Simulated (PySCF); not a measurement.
# Excited-state calculation, with input and output: C$_{3}$H$_{8}$FNSi

The run: excited-state calculation of C$_{3}$H$_{8}$FNSi, SMILES C=C(F)[SiH2]NC. Method and program: TDA revPBE/def2-SVPD, vertical, gas phase, core orbitals frozen in the response (PySCF 2.14.0).

The geometry comes from this level: GFN2-xTB. It belongs to a series of runs on one base structure; here: revPBE/def2-SVPD; 25 states, TDA.

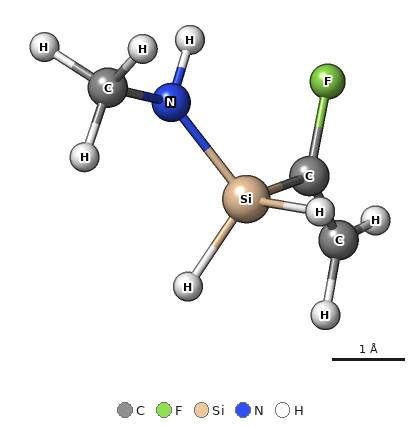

*The structure as given in the input (ball-and-stick view, seen at a tilt).*

**Results in brief**

- outcome: converged
- total energy: −562.777765 hartree
- HOMO: −5.44 eV
- LUMO: −1.10 eV
- dipole moment: 0.90 D
- mean polarisability: 75.43 a.u.
- lowest excitation: 4.42 eV
- hardware: 1 CPU thread, shared host
- wall time: 94 s
- peak memory: 0.64 GiB

**Remarks**

Settings noted for this run: revPBE/def2-SVPD; 25 states, TDA.

**The input**
```
{"job": {"kind": "uv", "xc": "revPBE", "basis": "def2-SVPD", "nstates": 25, "ntriplets": 0, "tda": true}, "charge": 0, "multiplicity": 1}
C      2.893967    -0.091365     0.053146
C      1.660311     0.354855    -0.089216
F      1.402163     1.182191    -1.143260
Si     0.170502     0.017989     1.031005
N     -1.148595    -0.014403    -0.057836
C     -2.517755    -0.235886     0.337592
H      3.688728     0.170323    -0.626189
H      3.132581    -0.744129     0.870764
H      0.138072     1.054140     2.080516
H      0.297109    -1.301698     1.653912
H     -1.082765     0.520832    -0.911704
H     -2.532806    -0.893128     1.203987
H     -3.030512     0.693591     0.607952
H     -3.071679    -0.713784    -0.472784
```

The first line tells a small driver script what to run in PySCF; the rest is the geometry in Å.

Command:
```bash
OMP_NUM_THREADS=1 python <driver script> task.json out
```

**Log**
```
coarse grid: 11992 points
cycle   1  E = -562.5985421710  dE =  4.137e-01  |g| = 6.173e-01  |ddm| = 5.139e+00
cycle   2  E = -562.3999598941  dE =  1.986e-01  |g| = 1.110e+00  |ddm| = 2.366e+00
cycle   3  E = -562.6796885520  dE = -2.797e-01  |g| = 1.676e-01  |ddm| = 1.642e+00
cycle   4  E = -562.6865451257  dE = -6.857e-03  |g| = 5.836e-02  |ddm| = 2.799e-01
cycle   5  E = -562.6871758292  dE = -6.307e-04  |g| = 3.111e-02  |ddm| = 9.700e-02
cycle   6  E = -562.6874086491  dE = -2.328e-04  |g| = 8.463e-03  |ddm| = 4.541e-02
cycle   7  E = -562.6874278626  dE = -1.921e-05  |g| = 1.275e-03  |ddm| = 1.282e-02
cycle   8  E = -562.6874283196  dE = -4.570e-07  |g| = 2.254e-04  |ddm| = 2.695e-03
final grid: 111128 points
cycle   9  E = -562.7777316940  dE = -3.024e-05  |g| = 1.140e-02  |ddm| = 1.336e-01
cycle  10  E = -562.7776712581  dE =  6.044e-05  |g| = 1.972e-02  |ddm| = 3.760e-02
cycle  11  E = -562.7777630641  dE = -9.181e-05  |g| = 2.713e-03  |ddm| = 2.461e-02
cycle  12  E = -562.7777645656  dE = -1.501e-06  |g| = 3.190e-04  |ddm| = 2.969e-03
cycle  13  E = -562.7777645811  dE = -1.557e-08  |g| = 1.793e-04  |ddm| = 5.719e-04
cycle  14  E = -562.7777645889  dE = -7.788e-09  |g| = 5.594e-05  |ddm| = 2.612e-04
cycle  15  E = -562.7777645898  dE = -8.636e-10  |g| = 1.161e-05  |ddm| = 9.543e-05
```

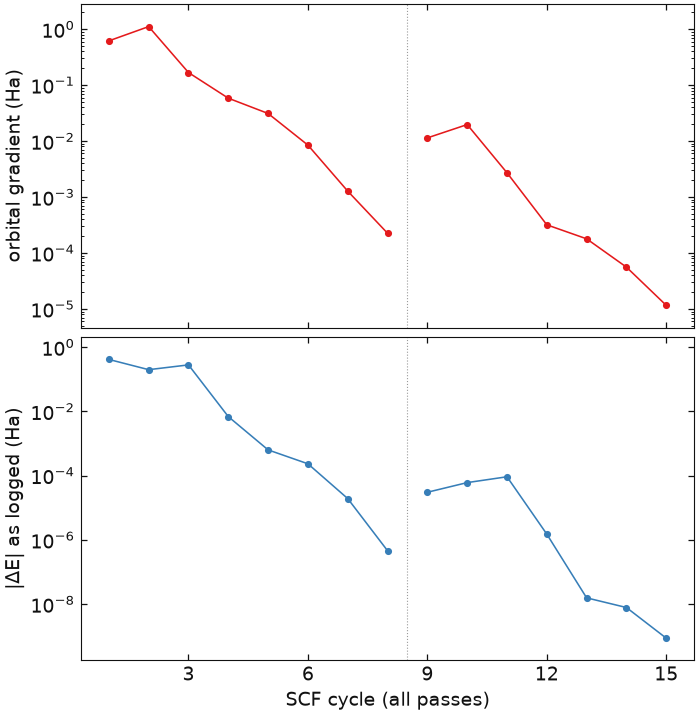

*Convergence of the self-consistent field: orbital gradient and size of the energy change against the SCF cycle. The dotted line marks the change from a coarse to the final integration grid.*

The first 8 cycles use a coarse grid, the final grid takes over at cycle 9, and the field converges after 15 cycles in all.

```
converged SCF energy = -562.7777645898

Static polarisability (au): isotropic 75.431, principal 60.647 68.325 97.321

Singlet excitations
state   eV       nm        f      main configurations
  1   4.4151    280.8   0.00893   H->L 0.99
  2   5.1023    243.0   0.00751   H->L+1 0.98
  3   5.6093    221.0   0.00317   H->L+2 0.99
  4   5.9483    208.4   0.01481   H->L+3 0.98
  5   5.9914    206.9   0.00571   H-1->L+1 0.95
  6   6.3926    193.9   0.00626   H->L+4 0.79, H->L+5 0.21
  7   6.4302    192.8   0.01233   H->L+5 0.78, H->L+4 0.21
  8   6.5410    189.5   0.01027   H-1->L+2 0.96
  9   6.8418    181.2   0.01751   H-1->L+3 0.57, H-2->L 0.33
 10   6.8712    180.4   0.00270   H->L+6 0.96
 11   6.9117    179.4   0.00457   H-2->L 0.60, H-1->L+3 0.36
 12   7.1102    174.4   0.32218   H-1->L 0.52, H-3->L 0.12
 13   7.2472    171.1   0.01035   H->L+7 0.93
 14   7.3269    169.2   0.00689   H-1->L+4 0.95
 15   7.3917    167.7   0.01011   H-2->L+1 0.61, H-3->L 0.27, H-1->L+5 0.09
 16   7.4018    167.5   0.02609   H-1->L+5 0.76, H-3->L 0.18
 17   7.5352    164.5   0.04627   H->L+8 0.85
 18   7.5881    163.4   0.04351   H-3->L 0.30, H-4->L 0.22, H-2->L+1 0.20
 19   7.6851    161.3   0.04784   H->L+9 0.91
 20   7.8223    158.5   0.00398   H-4->L 0.53, H-1->L+6 0.19, H-2->L+2 0.09
 21   7.8660    157.6   0.00909   H-1->L+6 0.75, H-2->L+2 0.14
 22   7.9522    155.9   0.00230   H-2->L+2 0.68
 23   7.9806    155.4   0.00757   H->L+10 0.91
 24   8.1716    151.7   0.00999   H-3->L+1 0.84
 25   8.2212    150.8   0.00776   H->L+11 0.65, H->L+12 0.16, H-2->L+3 0.13
```

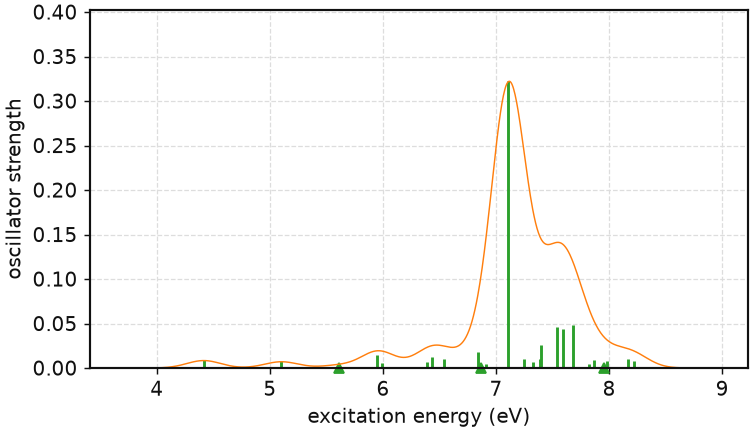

*Computed excitations as sticks (degenerate states added up, dark ones marked on the axis), with a Gaussian envelope of 0.35 eV full width at half maximum, scaled to the tallest.*

Of the 25 states the lowest lies at 4.42 eV (f = 0.009); the strongest line is at 7.11 eV, or 174 nm (f = 0.322).

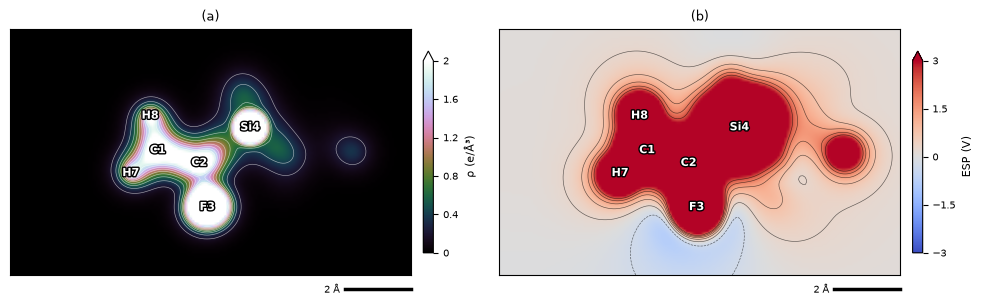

*(a) total electron density; (b) molecular electrostatic potential on the plane of atoms F3, C2 and Si4.*

C–C (1.32 Å): ρ at the midpoint is about 2.4 e/Å³. C–F (1.36 Å): ρ at the midpoint is about 2.1 e/Å³, with its minimum of 1.6 e/Å³ about 0.5 Å from C. C–Si (1.89 Å): ρ at the midpoint is about 0.94 e/Å³. C–H (1.07 Å): ρ is about 2 e/Å³ halfway.

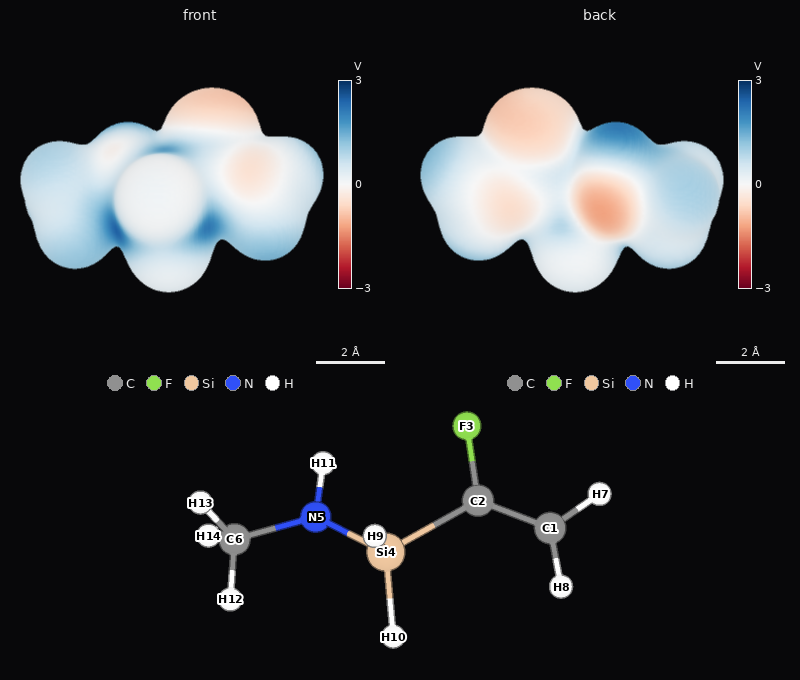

*The electrostatic potential painted on the density surface at 0.004 e/bohr³, seen at a tilt and from behind; red is negative and blue positive. The bare structure is drawn below in the same view.*

A positive charge is drawn to the negative regions and a negative charge to the positive ones.

Hardware: one thread of AMD EPYC. The machine was shared with other jobs.
